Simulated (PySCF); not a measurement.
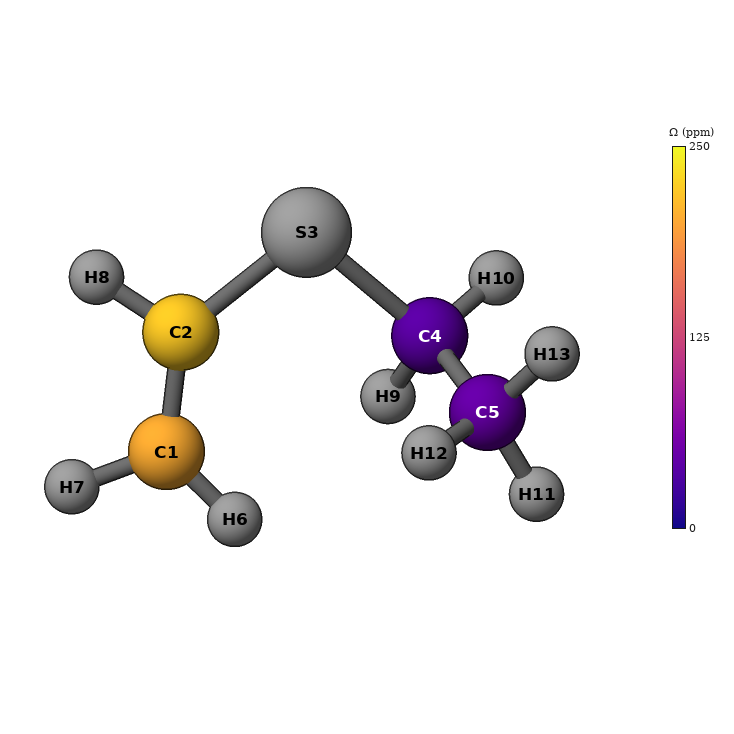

The C atoms are coloured by the span of their shielding tensor. Geometry: a frame of a GFN2-xTB molecular-dynamics simulation, not a minimum. Method: GIAO PBE0/pcSseg-1 NMR shielding, non-relativistic, gas phase (PySCF 2.14.0). Principal shieldings σ11 ≤ σ22 ≤ σ33, span Ω = σ33 − σ11, skew κ = 3(σiso − σ22)/Ω.

Give the shielding tensors of the C atoms.

| atom | σ11 | σ22 | σ33 | σiso | Ω | κ |
| --- | --- | --- | --- | --- | --- | --- |
| C1 | −28.4 | 82.9 | 175.1 | 76.5 | 203.5 | −0.09 |
| C2 | −71.1 | 46.4 | 151.3 | 42.2 | 222.4 | −0.06 |
| C4 | 130.4 | 148.5 | 172.0 | 150.3 | 41.7 | 0.13 |
| C5 | 143.7 | 162.8 | 192.4 | 166.3 | 48.7 | 0.21 |

Shieldings and span in ppm.

The PBE0/pcSseg-1 NMR shielding run behind this (13 atoms in its input) took 29 s of wall time on one thread (processor not recorded).
